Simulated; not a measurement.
# Quasiparticle gap of Ti2CO2/Ti2CO2 (MXene bilayer)

Aim: the quasiparticle gap of Ti2CO2/Ti2CO2 (MXene bilayer), starting from HSE06.

Method: HSE06, then G0W0 on it, plane waves, PAW, in the unnamed code.

## (1) The structure

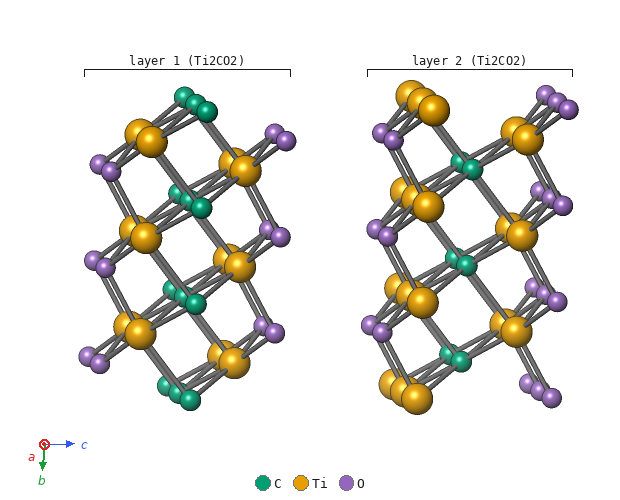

Start, viewed from the side, with the c axis across the page; carbon teal, titanium orange, oxygen purple. 2×3×1 cells are drawn. Bonds to atoms that aren't drawn are left out. Some periodic images of atoms are drawn too.

The cell holds 10 atoms: 2 C, 4 Ti and 4 O. Its edges and angles: a = 2.983 Å, b = 2.983 Å, c = 46.400 Å, α = 90.0°, β = 90.0°, γ = 120.0°. Regions: layer 1 (Ti2CO2), 5 atoms (1 C, 2 Ti and 2 O); layer 2 (Ti2CO2), 5 atoms (1 C, 2 Ti and 2 O). Vacuum lies along c.

The structure was relaxed with PBEsol-D3(BJ). The runs that relaxed it are not among those shown. The Coulomb interaction is cut off across the vacuum.

## (2) HSE06 levels on the mesh and at the corners of the zone

HSE06 mixes in a quarter of exact exchange at short range. Exchange couples all pairs of k points, which makes a full band path dear, so levels are read on the mesh and at chosen points.

This step: DFT, HSE06, plane waves, PAW; PAW set soft_1.

input.yaml reads:

```yaml
crystal:
  lattice:
    - [2.9826688811, 0.0, 0.0]
    - [-1.4913344405, 2.5830670221, 0.0]
    - [0.0, 0.0, 46.4]
  atoms:
    - { symbol: C, position: [0.0, 0.0, 0.4225925787] }
    - { symbol: Ti, position: [0.3333333333, 0.6666666667, 0.4504337059] }
    - { symbol: Ti, position: [0.6666666667, 0.3333333333, 0.394745721] }
    - { symbol: O, position: [0.6666666667, 0.3333333333, 0.469926986] }
    - { symbol: O, position: [0.3333333333, 0.6666666667, 0.375140669] }
    - { symbol: C, position: [0.3333333333, 0.6666666667, 0.5774074213] }
    - { symbol: Ti, position: [0.6666666667, 0.3333333333, 0.605254279] }
    - { symbol: Ti, position: [0.0, 0.0, 0.5495662941] }
    - { symbol: O, position: [0.0, 0.0, 0.624859331] }
    - { symbol: O, position: [0.6666666667, 0.3333333333, 0.530073014] }
  periodic: [true, true, false]
kpoints:
  mp_grid: { grid: [6, 6, 1] }
  band_path:
    path: [[0.0, 0.0, 0.0], [0.5, 0.0, 0.0], [0.3333333333, 0.3333333333, 0.0]]
    npoints: 1
hamiltonian:
  xc: hse06
  pseudopotentials: { kind: paw, paw: { folder: soft_1 } }
scf:
  occupations: { method: fixed }
  n_extra_bands: 7
output:
  eigenvalues: true
```

The run is started by

```console
> dft run input.yaml --threads 4 --pin off --max-ram 17510MiB --backend cpu --events-out ev --progress --plain --runs-dir out
```

Numbers of over 12 decimals in the logs are rounded to 6 here.

Output:

```text
scf.n_extra_bands = 7 over 40 filled bands (N_el = 80.0): the run solves 47 bands
Engine: dft, aarch64-unknown-linux-gnu
Pseudopotentials: kind: paw
Pseudopotential: C, paw, valence charge 4, recommended cutoff 420 eV (normal), soft_1/C.paw
Pseudopotential: Ti, paw, valence charge 12, recommended cutoff 420 eV (normal), soft_1/Ti.paw
Pseudopotential: O, paw, valence charge 6, recommended cutoff 420 eV (normal), soft_1/O.paw
Functional definition: HSE06
  parameter a = 0.25
  parameter omega = 0.11/bohr
  exchange = pbe_x - a*pbe_x_sr(omega) + a*exact_x_sr(omega)
  correlation = pbe_c
davidson cushion auto → on  (no smearing: the cushion is to keep the highest requested band from converging to the state above it; pin scf.eigensolver.cushion to override)
Crystal: 10 atoms, lattice volume = 357.486 Å³
Basis set: ecut = 420 eV, 6815 PW (Γ)
Bands: 47, of which v1, the nominal top of the filled ones, is band 40 counted from 1 (39 counted from 0)
Symmetry: 12 space group operations
Space group: P-3m1 (ITA 164), of the structure as read, at distance tolerance 7.1e-5 Å
k-points: 7 of 36
Non-local potential: C, projectors of the file, l = 0: 2, l = 1: 2, l = 2: 1
Non-local potential: Ti, projectors of the file, l = 0: 3, l = 1: 2, l = 2: 3, l = 3: 1
Non-local potential: O, projectors of the file, l = 0: 2, l = 1: 2, l = 2: 1
PAW form: soft (Blöchl's): semilocal exchange-correlation on the pseudo side does not see the compensation charge
PAW frozen core: C, regenerated for the run's functional, and the local potential with it (the file was generated under x = pbe(κ = 0.804, μ = 0.219515), c = pbe(β = 0.066725))
PAW frozen core: Ti, regenerated for the run's functional, and the local potential with it (the file was generated under x = pbe(κ = 0.804, μ = 0.219515), c = pbe(β = 0.066725))
PAW frozen core: O, regenerated for the run's functional, and the local potential with it (the file was generated under x = pbe(κ = 0.804, μ = 0.219515), c = pbe(β = 0.066725))
PAW one-centre angular grid: C, 110 points (default); XC on 64 Gauss nodes
PAW one-centre angular grid: Ti, 590 points (default); XC on 64 Gauss nodes
PAW one-centre angular grid: O, 110 points (default); XC on 96 Gauss nodes
Initial density: superposition of atomic densities (neutral atoms: chi_scale 0, normalization atom)
Initial wavefunctions: pseudopotential atomic-orbital guess
Functional: x = pbe(κ = 0.804, μ = 0.219515), c = pbe(β = 0.066725), warm-up for x = pbe(κ = 0.804, μ = 0.219515) + 0.25 (exact − pbe) at short range (hse, ω = 0.207870 Å⁻¹), c = pbe(β = 0.066725); HSE06 as pw.x's `hse` composes it (authors' and Libxc's form: `xc: wpbeh`)
iter 1 solved again at ethr=7.75e-2 eV; its pass at ethr=1.00e-1 eV (dr2=6.20e1 eV) is discarded
SCF iter   1: F=—  HF=-12794.918297 eV  |F-HF|=—  |Δ(HF+E_count)|=         —  Δρ=1.21e-1  dr2=6.17e1  ethr=7.75e-2  ⟨swp⟩=2.0  Hψ=1742  notcnv=0
preconditioner: auto → none  [insulator: Δε(μ)=2.808 eV  Ē_g=10.997 eV  n_scr=30 (ndim 8)  ℏωp=13.6 eV  f_vac=0.681]
SCF iter   2: F=—  HF=-12801.343203 eV  |F-HF|=—  |Δ(HF+E_count)|=    6.42e0  Δρ=2.06e-1  dr2=1.70e2  ethr=7.71e-2  ⟨swp⟩=4.6  Hψ=1061  notcnv=0  recentre
SCF iter   3: F=—  HF=-12782.740088 eV  |F-HF|=—  |Δ(HF+E_count)|=    1.86e1  Δρ=5.07e-2  dr2=1.12e1  ethr=7.71e-2  ⟨swp⟩=4.0  Hψ=950  notcnv=0
SCF iter   4: F=—  HF=-12780.860177 eV  |F-HF|=—  |Δ(HF+E_count)|=    1.88e0  Δρ=2.35e-2  dr2=2.19e0  ethr=1.40e-2  ⟨swp⟩=2.6  Hψ=734  notcnv=0
SCF iter   5: F=—  HF=-12780.642945 eV  |F-HF|=—  |Δ(HF+E_count)|=   2.17e-1  Δρ=1.04e-2  dr2=2.21e-1  ethr=2.74e-3  ⟨swp⟩=4.3  Hψ=923  notcnv=0  defer=1
SCF iter   6: F=—  HF=-12780.667679 eV  |F-HF|=—  |Δ(HF+E_count)|=   2.47e-2  Δρ=5.99e-3  dr2=5.63e-1  ethr=2.76e-4  ⟨swp⟩=4.4  Hψ=841  notcnv=0  defer=1  recentre
SCF iter   7: F=—  HF=-12780.636756 eV  |F-HF|=—  |Δ(HF+E_count)|=   3.09e-2  Δρ=4.26e-3  dr2=1.08e-1  ethr=2.76e-4  ⟨swp⟩=3.3  Hψ=762  notcnv=0
SCF iter   8: F=—  HF=-12780.626146 eV  |F-HF|=—  |Δ(HF+E_count)|=   1.06e-2  Δρ=1.64e-3  dr2=1.15e-2  ethr=1.35e-4  ⟨swp⟩=2.0  Hψ=728  notcnv=0
iter 9 solved again at ethr=1.26e-6 eV; its pass at ethr=1.44e-5 eV (dr2=1.01e-3 eV) is discarded
[...]
SCF 1 stopped early in 13 iterations: F = -12780.625155 eV  dr2 = 1.81e-6
  greatest PAW one-centre occupation: 0.999 electrons in one spin orbital (limit 2), on the Ti atom at site 6 (counted from 0), in its partial waves of l = 0
Initial density: handed on by an earlier stage of this run
Initial wavefunctions: those handed on with the density
Functional: x = pbe(κ = 0.804, μ = 0.219515) + 0.25 (exact − pbe) at short range (hse, ω = 0.207870 Å⁻¹), c = pbe(β = 0.066725); HSE06 as pw.x's `hse` composes it (authors' and Libxc's form: `xc: wpbeh`)
Exchange kernel: α = 0.2500, screened, ω = 0.2079 Å⁻¹, Wigner–Seitz truncation, v(0) = 1042.4505 eV·Å³, q-mesh 6×6×1, nearest image of the exchange supercell L = 17.90 Å, pair-density grid 15×15×216, without the augmentation charges, whose exchange is taken in its separable form by FFT convolution over the k-point mesh (sized by the pseudopotential files, 18×18×320 at the most), smooth part of the exact exchange by density-matrix convolution
Frozen-core exchange: fock
[...]
preconditioner: auto → none  [insulator: Δε(μ)=1.229 eV  Ē_g=11.123 eV  n_scr=30 (ndim 8)  ℏωp=13.6 eV  f_vac=0.694]
[...]
SCF iter   8: F=—  HF=-12778.351488 eV  |F-HF|=—  |Δ(HF+E_count)|=   5.00e-3  Δρ=4.83e-4  dr2=1.62e-3  ethr=2.27e-8  ⟨swp⟩=8.6  Hψ=1596  notcnv=0  defer=5
SCF iter   9: F=-12778.351053 eV  HF=-12778.351123 eV  |F-HF|=7.01e-5  |Δ(HF+E_count)|=   3.66e-4  Δρ=1.41e-4  dr2=8.61e-5  ethr=2.27e-8  ⟨swp⟩=5.1  Hψ=1351  notcnv=0
SCF 2 stopped early in 9 iterations: F = -12778.351053 eV  dr2 = 8.61e-5
hybrid outer 1: dexx = +1.179e-1 eV, tail = 5.67e-4 eV
Exchange kernel: α = 0.2500, screened, ω = 0.2079 Å⁻¹, Wigner–Seitz truncation, v(0) = 1042.4505 eV·Å³, q-mesh 6×6×1, nearest image of the exchange supercell L = 17.90 Å, pair-density grid 15×15×216, without the augmentation charges, whose exchange is taken in its separable form by FFT convolution over the k-point mesh (sized by the pseudopotential files, 18×18×320 at the most), smooth part of the exact exchange by density-matrix convolution
Frozen-core exchange: fock
SCF iter   1: F=—  HF=-12778.350215 eV  |F-HF|=—  |Δ(HF+E_count)|=         —  Δρ=1.79e-4  dr2=1.46e-4  ethr=3.55e-6  ⟨swp⟩=4.6  Hψ=787  notcnv=0
preconditioner: auto → none  [insulator: Δε(μ)=0.985 eV  Ē_g=10.580 eV  n_scr=30 (ndim 8)  ℏωp=13.6 eV  f_vac=0.695]
iter 2 solved again at ethr=3.93e-9 eV; its pass at ethr=1.63e-7 eV (dr2=3.14e-6 eV) is discarded
SCF iter   2: F=—  HF=-12778.350193 eV  |F-HF|=—  |Δ(HF+E_count)|=   2.15e-5  Δρ=4.07e-5  dr2=1.61e-5  ethr=3.93e-9  ⟨swp⟩=3.3  Hψ=1790  notcnv=0
SCF iter   3: F=—  HF=-12778.350266 eV  |F-HF|=—  |Δ(HF+E_count)|=   7.32e-5  Δρ=3.53e-5  dr2=3.81e-6  ethr=3.93e-9  ⟨swp⟩=6.3  Hψ=1205  notcnv=0
SCF iter   4: F=—  HF=-12778.350266 eV  |F-HF|=—  |Δ(HF+E_count)|=   5.32e-7  Δρ=1.61e-5  dr2=3.66e-6  ethr=3.61e-9  ⟨swp⟩=4.0  Hψ=852  notcnv=0
SCF iter   5: F=—  HF=-12778.350277 eV  |F-HF|=—  |Δ(HF+E_count)|=   1.10e-5  Δρ=1.42e-5  dr2=9.10e-7  ethr=1.19e-9  ⟨swp⟩=6.6  Hψ=1071  notcnv=0
SCF iter   6: F=—  HF=-12778.350279 eV  |F-HF|=—  |Δ(HF+E_count)|=   1.71e-6  Δρ=9.00e-6  dr2=3.18e-7  ethr=1.02e-9  ⟨swp⟩=6.0  Hψ=989  notcnv=0
SCF iter   7: F=-12778.350279 eV  HF=-12778.350279 eV  |F-HF|=2.87e-8  |Δ(HF+E_count)|=   3.34e-7  Δρ=3.19e-6  dr2=3.69e-8  ethr=3.80e-10  ⟨swp⟩=6.1  Hψ=1058  notcnv=0
SCF 3 converged in 7 iterations: F = -12778.350279 eV  dr2 = 3.69e-8
hybrid outer 2: dexx = +1.466e-4 eV, tail = 4.35e-7 eV, Δε = 1.32e-2 eV (about 3.87e-4 eV left of the loop's levels)
the search or the solves at the SCF's close seem to have found levels that the self-consistency loop had missed (the run counts 1). By its estimate they hold under 1e-12 electrons; where the run keeps them, the occupations were computed again with them
NSCF: frozen V_eff on 3 k-points
hybrid SCF converged: 2 outer / 16 inner (+13 warm-up), last move |dexx| = 1.47e-4 eV, tail = 4.35e-7 eV
Stability not checked: this state was not tested for a lower state beside it, because the functional holds exact exchange (a hybrid, or Hartree-Fock), whose exchange loop this test does not read (fock_operator; see scf.lower_state_search)
Free energy (F): -12778.350286 eV
Frozen-core exchange: fock
Harris-Foulkes:  -12778.350286 eV  (|F-HF|=2.87e-8)
Internal energy: -12778.350286 eV  (E = F + TS)
E sigma→0 (E₀):  -12778.350286 eV
Fermi energy:    -6.330466 eV
--- Per-component energies (eV) ---
  E_band       = -2279.008265
  E_kinetic    = 1974.483647
  E_local      = -536167.993230  (includes V_loc(G=0)·N_el)
  E_nonlocal   = 473.336704
  E_hartree    = 266773.340445
  E_xc         = -685.972485
  E_vxc        = -856.013632  (∫ρ·V_xc dr)
  E_exx        = -254.462319  (= α·E_x^exact, valence–valence)
  E_paw        = -4919.411363  (= ΣΔE_a)
  E_vpaw       = -740.600784  (= ΣTr[D̂ρ^β])
  E_aug_tail   = 0.002847  (compensation charges beyond the density's cutoff)
  E_ewald      = 260029.154295
  E_core_change = -0.828828  (= ΣΔE_core)
  E_smearing   = -0.000000  (= −TS)
  E_closure    = 0.000000  (closes the sum)
  Σ components = -12778.350286   (vs F -12778.350286, Δ=3.46e-11)
--- Band table (eV; the first three rows and the last of 7) ---
  k-point 0: bands = [... 36 lower, -6.3503, -6.3503, -6.3305, -6.3305, -4.8166, -4.8166, -4.8147, -4.8147, ... 3 higher]
  k-point 1: bands = [... 36 lower, -7.6996, -7.5231, -7.4643, -7.4523, -4.8137, -4.7739, -3.9520, -3.9427, ... 3 higher]
  k-point 2: bands = [... 36 lower, -8.5687, -8.5312, -8.1456, -8.1376, -5.1559, -5.1069, -3.5126, -3.5068, ... 3 higher]
  k-point 6: bands = [... 36 lower, -10.0092, -9.8245, -9.8245, -9.5811, -4.1390, -4.1390, -3.6069, -3.6069, ... 3 higher]
  the weakly bound empty levels are not read free of the cell's end (exact_exchange)
```

Elapsed: 2.5 min, on 4 threads of Arm Neoverse V1, shared host; peak memory 5.5 GiB.

The column dr2 measures how far the density is from self-consistency, as an energy; F and HF (Harris–Foulkes) agree once it is small.

Numbers from this step:

| Item | Value |
| --- | --- |
| gap | 0.9822 eV |
| valence top at | Γ |
| conduction bottom at | M |
| least direct gap | 1.514 eV |
| cell height | 46.4 Å |
| thickness between outer atoms | 11.59 Å |
| ionisation potential (top face) | 6.330 eV |
| electron affinity (top face) | 5.348 eV |
| exact-exchange fraction | 0.25 |

The gap is indirect, with the least direct gap 0.53 eV higher.

(Part 1 of 2 ends here.)

[Paths, hosts, dates, memory and timing lines, banners, echoed tables and standing remarks are left out of the program output.]

[Logs are printed without paths, hosts, clocks, repeated set-up lines and the standing remarks that a program may print on its own settings, such as how far it seeks lower states.]

[Runs of the session that timed out or met a known fault of the program may be left out.]

[Cells called generated may have been cut or substituted from an entry of the Crystallography Open Database or the Materials Project.]

[Hosts, paths, dates, database ids (printed as entryN), source tags and the programs' standing remarks are cut or masked in the printed files.]
